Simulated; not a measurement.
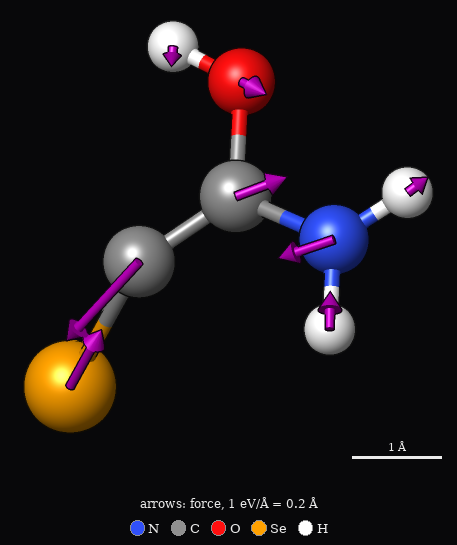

Starting geometry of C₂H₃NOSe (coarse preliminary run) with the computed forces as purple arrows. A ball-and-stick model, seen from a free direction.

The start comes from a force field.

Level of theory: RKS PBE-D4/def2-SVP. Settings: force threshold 0.03 eV/Å; at most 200 steps.

### Is this structure relaxed? If not, where do the atoms go?

It isn't relaxed: the largest force vector, on a C atom, is 6.99 eV/Å. The final displacements have little in common with the starting forces (cosine between the two patterns 0.19). Over 15 accepted moves (17 points after the start) the energy falls by 184.2 kJ/mol. Largest force component: 5.5 eV/Å at the start, 0.019 eV/Å at the end. The line search rejected the trial steps at points 5, 9 of the run, counted from 0. The largest move after the best rigid fit is that of an H atom, 0.96 Å. Largest moves by element: H 0.96 Å, Se 0.56 Å, C 0.41 Å, N 0.22 Å, O 0.16 Å. Some distances before and after: C–Se 2.082 → 1.725 Å, H–N 1.079 → 1.023 Å, C–N 1.452 → 1.400 Å, H–N 0.987 → 1.029 Å. Bond angles that change, for instance: C–C–Se 138.4° → 174.6°, C–O–H 121.0° → 107.7°, H–N–H 119.9° → 110.9°. The run took 14 s on 4 threads of Intel Xeon Platinum 8488C (shared host).
